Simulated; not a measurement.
# Li on Mg(0001): change of the work function

How does Li on the fcc site change the work function of Mg(0001) as the layer fills?

Program: an electronic-structure code. Level of theory: plane-wave DFT, PBE, built-in PAW. Results are calculated unless marked as measured.

## (1) Set-up

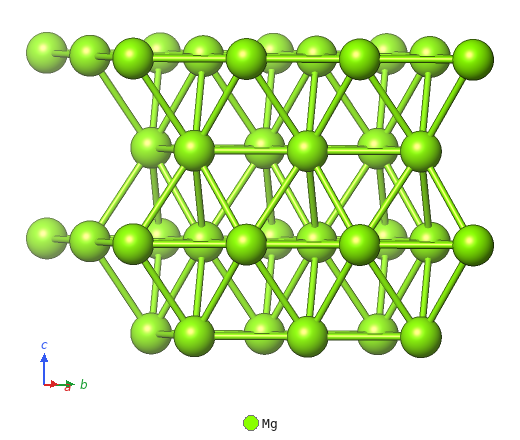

Start, viewed from the side, with the c axis up; magnesium green. 2×3×1 cells are drawn. Some periodic images of atoms are drawn too.

The cell holds 4 atoms: 4 Mg. Cell: a = 3.210 Å, b = 3.210 Å, c = 25.820 Å, α = 90.0°, β = 90.0°, γ = 60.0°. Vacuum lies along c.

## (2) The clean slab

The bare slab comes first, as the zero from which every change is counted. The two lowest layers are held at bulk places and the upper ones relax. The dipole correction removes the false field that a one-sided slab makes across the periodic vacuum, so each face gets a flat vacuum level of its own.

input.yaml

```yaml
crystal:
  lattice:
    - [3.21, 0.0, 0.0]
    - [1.605, 2.7799415461, 0.0]
    - [0.0, 0.0, 25.81956]
  atoms:
    - { symbol: Mg, position: [0.6666666667, 0.6666666667, 0.3485729424] }
    - { symbol: Mg, position: [0.0, 0.0, 0.4495243141] }
    - { symbol: Mg, position: [0.6666666667, 0.6666666667, 0.5504756859] }
    - { symbol: Mg, position: [0.0, 0.0, 0.6514270576] }
kpoints:
  mp_grid: { grid: [12, 12, 1] }
hamiltonian:
  xc: pbe
scf:
  occupations: { method: fermi_dirac, width: 0.1 }
  convergence: { dr2_threshold: 1.0e-08 }
efield:
  axis: 3
  dipole_correction: true
  ramp_position: 0.97
  ramp_width: 0.06
relax:
  f_tol: 0.02
  max_steps: 60
  constraints: [{ sites: [0, 1] }]
output:
  write_potential: true
  write_density: true
  volumetric_format: npy
```

Run with:

```sh
> dft run input.yaml --threads 4 --pin off --max-ram 16384MiB --backend cpu --events-out ev --progress --plain --runs-dir out
```

Numbers of over 12 decimals in the logs are rounded to 6 here.

Log:

```text
Engine: dft, aarch64-unknown-linux-gnu
Pseudopotentials: kind: paw
Pseudopotential: Mg, paw, valence charge 10, recommended cutoff 420 eV (normal), Mg.paw
Functional definition: PBE
  parameter kappa = 0.804
  parameter beta = 0.066725
  exchange = pbe_x(kappa = kappa, mu = beta*pi^2/3)
  correlation = pbe_c(beta = beta)
Crystal: 4 atoms, lattice volume = 230.404 Å³
Basis set: ecut = 420 eV, 4575 PW (Γ), exchange–correlation on 48×48×360 points (8 copies of the dense FFT grid, shifted against one another)
Bands: 24, of which v1, the nominal top of the filled ones, is band 20 counted from 1 (19 counted from 0)
Symmetry: 6 space group operations
k-points: 19 of 144 (time reversal used)
Non-local potential: Mg, projectors of the file, l = 0: 3, l = 1: 2, l = 2: 1
PAW form: soft (Blöchl's): semilocal exchange-correlation on the pseudo side does not see the compensation charge
PAW one-centre angular grid: Mg, 110 points (default); XC on 64 Gauss nodes
Initial density: superposition of atomic densities (neutral atoms: chi_scale 0, normalization atom), corrected by the library's trained network
Initial wavefunctions: pseudopotential atomic-orbital guess
Functional: x = pbe(κ = 0.804, μ = 0.219515), c = pbe(β = 0.066725)
SCF iter   1: F=—  HF=-7694.613554 eV  |F-HF|=—  |Δ(HF+E_count)|=         —  Δρ=7.47e-4  dr2=5.39e-3  ethr=1.77e-3  p=0.000 e·Å  D=2.46e-14 V/Å  ΔV_dip=-0.00 eV  dr2_dipole=1.19e-8  V_vac-E_F(+/−)=3.79/3.79 eV  ⟨swp⟩=8.1  Hψ=2477  notcnv=0
efield: sawtooth ramp at fractional position 0.9700 (set: `efield.ramp_position`, or a place that a band, a saddle search or an elastic batch's reference lends), width 0.0600; the density the first Hamiltonian is built on has a dipole p = 0.000 e·Å; the dipole correction subtracts the counter field D = 2.46e-14 V/Å, which shifts the + side's vacuum level by -0.00 eV against the − side's; the planar-averaged density in the ramp window peaks in size at 1.5e-5 e/Å³
preconditioner: auto → LDOS  [metal: Δε(μ)=0.163 eV  Ē_g=4.548 eV  σ=0.100 eV  W_gap=0.39  n_scr=16 (ndim 8)  ℏωp=6.9 eV  f_vac=0.528  D(μ)=2.23/eV (n_scr^D=10)  β→1.0]
SCF iter   2: F=—  HF=-7694.613895 eV  |F-HF|=—  |Δ(HF+E_count)|=   3.41e-4  Δρ=2.82e-4  dr2=3.90e-4  ethr=1.35e-5  p=0.000 e·Å  D=1.21e-5 V/Å  ΔV_dip=-0.00 eV  dr2_dipole=1.36e-8  V_vac-E_F(+/−)=3.82/3.82 eV  ⟨swp⟩=2.1  Hψ=706  notcnv=0
SCF iter   3: F=—  HF=-7694.613927 eV  |F-HF|=—  |Δ(HF+E_count)|=   3.18e-5  Δρ=9.30e-5  dr2=4.23e-5  ethr=9.74e-7  p=-0.000 e·Å  D=-5.78e-8 V/Å  ΔV_dip=0.00 eV  dr2_dipole=1.56e-10  V_vac-E_F(+/−)=3.80/3.80 eV  ⟨swp⟩=2.3  Hψ=617  notcnv=0
SCF iter   4: F=—  HF=-7694.613950 eV  |F-HF|=—  |Δ(HF+E_count)|=   2.27e-5  Δρ=2.68e-5  dr2=4.91e-6  ethr=1.06e-7  p=-0.000 e·Å  D=-1.87e-7 V/Å  ΔV_dip=0.00 eV  dr2_dipole=4.57e-11  V_vac-E_F(+/−)=3.79/3.79 eV  ⟨swp⟩=2.0  Hψ=527  notcnv=0
SCF iter   5: F=—  HF=-7694.613928 eV  |F-HF|=—  |Δ(HF+E_count)|=   2.16e-5  Δρ=6.90e-6  dr2=4.91e-7  ethr=1.23e-8  p=-0.000 e·Å  D=-1.87e-7 V/Å  ΔV_dip=0.00 eV  dr2_dipole=4.51e-11  V_vac-E_F(+/−)=3.79/3.79 eV  ⟨swp⟩=2.1  Hψ=509  notcnv=0
SCF iter   6: F=—  HF=-7694.613928 eV  |F-HF|=—  |Δ(HF+E_count)|=   2.89e-7  Δρ=1.60e-6  dr2=2.03e-8  ethr=1.23e-9  p=-0.000 e·Å  D=-9.95e-8 V/Å  ΔV_dip=0.00 eV  dr2_dipole=1.03e-12  V_vac-E_F(+/−)=3.79/3.79 eV  ⟨swp⟩=2.0  Hψ=530  notcnv=0
SCF iter   7: F=-7694.613928 eV  HF=-7694.613928 eV  |F-HF|=7.70e-10  |Δ(HF+E_count)|=   7.81e-9  Δρ=3.80e-7  dr2=3.37e-10  ethr=2.50e-11  p=-0.000 e·Å  D=-9.49e-9 V/Å  ΔV_dip=0.00 eV  dr2_dipole=6.65e-13  V_vac-E_F(+/−)=3.79/3.79 eV  ⟨swp⟩=8.7  Hψ=2636  notcnv=0
SCF 1 converged in 7 iterations: F = -7694.613928 eV  dr2 = 3.37e-10
  greatest PAW one-centre occupation: 1.000 electrons in one spin orbital (limit 2), on the Mg atom at site 2 (counted from 0), in its partial waves of l = 0
relax step   1: F+E_penalty+E_count = -7694.61392834 eV  Δ(F+E_penalty+E_count) = +0.000e0 eV  max|allowed force component| = 4.415e-2 eV/Å  Δτ_max = 0.0000 Å  (7 SCF iters, accepted)
Initial density: handed on by an earlier stage of this run
Initial wavefunctions: those handed on with the density
iter 1 solved again at ethr=7.55e-6 eV; its pass at ethr=3.10e-3 eV (dr2=3.02e-3 eV) is discarded
SCF iter   1: F=—  HF=-7694.614720 eV  |F-HF|=—  |Δ(HF+E_count)|=         —  Δρ=2.19e-4  dr2=9.85e-4  ethr=7.55e-6  p=-0.000 e·Å  D=-2.58e-8 V/Å  ΔV_dip=0.00 eV  dr2_dipole=5.18e-5  V_vac-E_F(+/−)=3.79/3.79 eV  ⟨swp⟩=2.3  Hψ=1585  notcnv=0
efield: sawtooth ramp at fractional position 0.9700 (set: `efield.ramp_position`, or a place that a band, a saddle search or an elastic batch's reference lends), width 0.0600; the density the first Hamiltonian is built on has a dipole p = -0.000 e·Å; the dipole correction subtracts the counter field D = -2.58e-8 V/Å, which shifts the + side's vacuum level by +0.00 eV against the − side's; the planar-averaged density in the ramp window peaks in size at 3.7e-7 e/Å³
preconditioner: auto → LDOS  [metal: Δε(μ)=0.173 eV  Ē_g=4.535 eV  σ=0.100 eV  W_gap=0.41  n_scr=16 (ndim 8)  ℏωp=6.9 eV  f_vac=0.529  D(μ)=2.24/eV (n_scr^D=10)  β→1.0]
SCF iter   2: F=—  HF=-7694.614661 eV  |F-HF|=—  |Δ(HF+E_count)|=   5.90e-5  Δρ=7.35e-5  dr2=3.77e-5  ethr=2.46e-6  p=-0.000 e·Å  D=-6.75e-5 V/Å  ΔV_dip=0.00 eV  dr2_dipole=1.71e-6  V_vac-E_F(+/−)=3.79/3.79 eV  ⟨swp⟩=2.0  Hψ=503  notcnv=0
SCF iter   3: F=—  HF=-7694.614690 eV  |F-HF|=—  |Δ(HF+E_count)|=   2.95e-5  Δρ=2.08e-5  dr2=3.89e-6  ethr=9.43e-8  p=0.000 e·Å  D=9.60e-5 V/Å  ΔV_dip=-0.00 eV  dr2_dipole=1.73e-10  V_vac-E_F(+/−)=3.79/3.79 eV  ⟨swp⟩=2.0  Hψ=776  notcnv=0
SCF iter   4: F=—  HF=-7694.614664 eV  |F-HF|=—  |Δ(HF+E_count)|=   2.60e-5  Δρ=5.71e-6  dr2=4.02e-7  ethr=9.73e-9  p=0.000 e·Å  D=1.11e-4 V/Å  ΔV_dip=-0.00 eV  dr2_dipole=1.70e-8  V_vac-E_F(+/−)=3.79/3.79 eV  ⟨swp⟩=2.0  Hψ=522  notcnv=0
SCF iter   5: F=-7694.614664 eV  HF=-7694.614664 eV  |F-HF|=2.90e-9  |Δ(HF+E_count)|=   3.01e-8  Δρ=1.43e-6  dr2=7.83e-9  ethr=2.50e-11  p=0.000 e·Å  D=1.31e-4 V/Å  ΔV_dip=-0.00 eV  dr2_dipole=1.09e-9  V_vac-E_F(+/−)=3.79/3.79 eV  ⟨swp⟩=7.8  Hψ=2951  notcnv=0
SCF 2 converged in 5 iterations: F = -7694.614664 eV  dr2 = 7.83e-9
  greatest PAW one-centre occupation: 1.000 electrons in one spin orbital (limit 2), on the Mg atom at site 1 (counted from 0), in its partial waves of l = 0
relax step   2: F+E_penalty+E_count = -7694.61466413 eV  Δ(F+E_penalty+E_count) = -7.358e-4 eV  max|allowed force component| = 1.544e-2 eV/Å  Δτ_max = 0.0287 Å  (5 SCF iters, accepted)
NSCF: frozen V_eff on 19 k-points
the band table was solved once a step of the walk had ended and its energy, with any forces and stress, was formed, with the checks that follow a solve (2497 applications of the Hamiltonian). They found nothing against the state; the energy, forces and stress were not computed again (output.eigenvalues in the input reference)
WARN: The output density's exchange-correlation potential varies sharply where the density is thin. Do not read a vacuum level from v_tot or v_xc, or from such a field of the output density. On a cell that repeats whose density bears no net charge and no dipole along the vacuum's axis use v_es (v_loc + v_h of the components); under efield.dipole_correction with no amplitude use v_es + v_field, which holds any externa [...]
SCF converged after 5 iterations
Free energy (F): -7694.614664 eV
Harris-Foulkes:  -7694.614664 eV  (|F-HF|=2.90e-9)
Internal energy: -7694.543245 eV  (E = F + TS)
E sigma→0 (E₀):  -7694.578954 eV
Entropy (-TS):   -0.071420 eV (-17.855 meV/atom)
Fermi energy:    0.029478 eV
Dipole field:    D = 0.000172 V/Å  (p = 0.000219 e·Å, saw-weighted, corrected)
Work function:   Φ+ = 3.7873 eV   Φ− = 3.7918 eV
Levels:          The Fermi level and band energies are counted from a zero that moves with the ramp; work functions are not
--- Per-component energies (eV) ---
  E_band       = -1655.090313
  E_kinetic    = 297.500953
  E_local      = -32041.579238  (includes V_loc(G=0)·N_el)
  E_nonlocal   = 383.077103
  E_hartree    = 14982.417456
  E_xc         = -112.093321
  E_vxc        = -144.525410  (∫ρ·V_xc dr)
  E_paw        = -1170.697246  (= ΣΔE_a)
  E_vpaw       = -114.398191  (= ΣTr[D̂ρ^β])
  E_aug_tail   = -0.000015  (compensation charges beyond the density's cutoff)
  E_efield     = 0.000000  (sawtooth field / dipole correction)
  E_vefield    = -0.000058  (∫n·V_field dr)
  E_ewald      = 9966.831063
  E_smearing   = -0.071420  (= −TS)
  E_closure    = -0.000000  (closes the sum)
  Σ components = -7694.614664   (vs F -7694.614664, Δ=0.00e0)
--- Forces (eV/Å), atoms counted from 1 ---
  atom   1  Mg    -0.00000000     0.00000000    -0.04352536
  atom   2  Mg     0.00000000    -0.00000000     0.03942650
  atom   3  Mg    -0.00000000     0.00000000    -0.01135302
  atom   4  Mg     0.00000000    -0.00000000     0.01543563
  max |Σ_I F_I| component: 1.63e-5 eV/Å
--- Band table (eV; the first three rows and the last of 19) ---
  k-point 0: bands = [... 16 lower, -6.5118, -5.7358, -4.4563, -2.7079, -0.9499, 1.2324, 2.8336, 3.6962]
  k-point 1: bands = [... 16 lower, -6.3761, -5.6010, -4.3227, -2.5750, -0.8237, 1.3598, 2.9633, 3.8279]
  k-point 2: bands = [... 16 lower, -5.9704, -5.1979, -3.9232, -2.1781, -0.4451, 1.7374, 3.3475, 4.2198]
  k-point 18: bands = [... 16 lower, -0.2640, -0.2571, -0.2503, 0.4095, 0.4203, 0.4303, 1.5893, 2.1911]
--- Relaxed structure (2 steps of the walk, 2 accepted, 0 SCFs on fresh bases) ---
  F+E_penalty+E_count = -7694.61466413 eV   max|allowed force component| = 1.544e-2 eV/Å
  atoms:
    - { symbol: Mg, position: [0.666667, 0.666667, 0.348573] }
    - { symbol: Mg, position: [0.0, 0.0, 0.449524] }
    - { symbol: Mg, position: [0.666667, 0.666667, 0.550673] }
    - { symbol: Mg, position: [0, 0, 0.652538] }
```

The job ended after 3.8 s (4 threads of Arm Neoverse V1, shared host; peak memory 0.47 GiB; 14 s of CPU time).

Step by step:

```
step  energy less that of the first step (eV)  largest force component (eV/Å)
   1                                   0.0000                          0.0442
   2                                  -0.0007                          0.0154
```

Forces are held to the 6 operations that the run works with; a distortion that breaks them can't arise in this run.

The atoms that moved most (Å):

```
atom     dx     dy     dz  length
 Mg4  0.000  0.000  0.029   0.029
 Mg3  0.000  0.000  0.005   0.005
```

Final coordinates:

```cif
data_structure
_symmetry_space_group_name_H-M 'P 1'
_symmetry_Int_Tables_number 1
_cell_length_a 3.2100
_cell_length_b 3.2100
_cell_length_c 25.8196
_cell_angle_alpha 90.000
_cell_angle_beta 90.000
_cell_angle_gamma 60.000
_cell_volume 230.40
loop_
_atom_site_label
_atom_site_type_symbol
_atom_site_fract_x
_atom_site_fract_y
_atom_site_fract_z
_atom_site_occupancy
Mg1 Mg 0.66667 0.66667 0.34857 1
Mg2 Mg 0.00000 0.00000 0.44952 1
Mg3 Mg 0.66667 0.66667 0.55067 1
Mg4 Mg 0.00000 0.00000 0.65254 1
```

Numbers from this step:

```
energy at zero smearing   : -7694.5790 eV
work function, upper face : 3.787 eV
dipole along the normal   : 2.19e-4 e·Å
```

Running mean over 2.60652 Å of the planar mean; the ramp of the sawtooth is left out. The electron's electrostatic potential energy less the Fermi level by z:

| z (Å) | electron's electrostatic potential energy less the Fermi level (eV) |
| --- | --- |
| 4 | 3.79 |
| 5 | 3.78 |
| 6 | 3.64 |
| 7 | 2.60 |
| 8 | -2.09 |
| 9 | -4.02 |
| 10 | -4.04 |
| 11 | -4.01 |
| 12 | -3.99 |
| 13 | -3.98 |
| 14 | -4.00 |
| 15 | -3.95 |
| 16 | -3.97 |
| 17 | -3.95 |
| 18 | -1.31 |
| 19 | 2.90 |
| 20 | 3.68 |
| 21 | 3.78 |
| 22 | 3.79 |

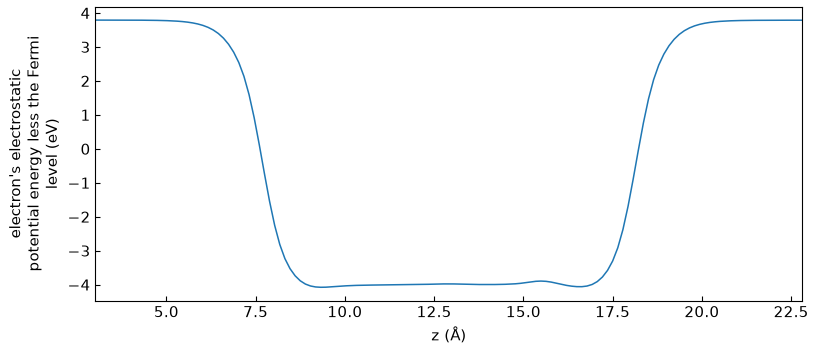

Electron's electrostatic potential energy less the Fermi level against z.

The relaxation took 2 steps and lowered the energy by 7.4e-4 eV; the largest force on the free atoms ends at 0.015 eV/Å.

The work function of the upper face is 3.79 eV.

(Part 1 of 4 ends here.)

[Logs are printed without paths, hosts, clocks, repeated set-up lines and the standing remarks that a program may print on its own settings, such as how far it seeks lower states.]

[Hosts, paths, dates, database ids (printed as entryN), source tags and the programs' standing remarks are cut or masked in the printed files.]

[Maps of the electrostatic potential energy from the program leave out the sawtooth potential of an applied field or a dipole correction, so their vacuum need not be flat; planar profiles and work functions include it.]
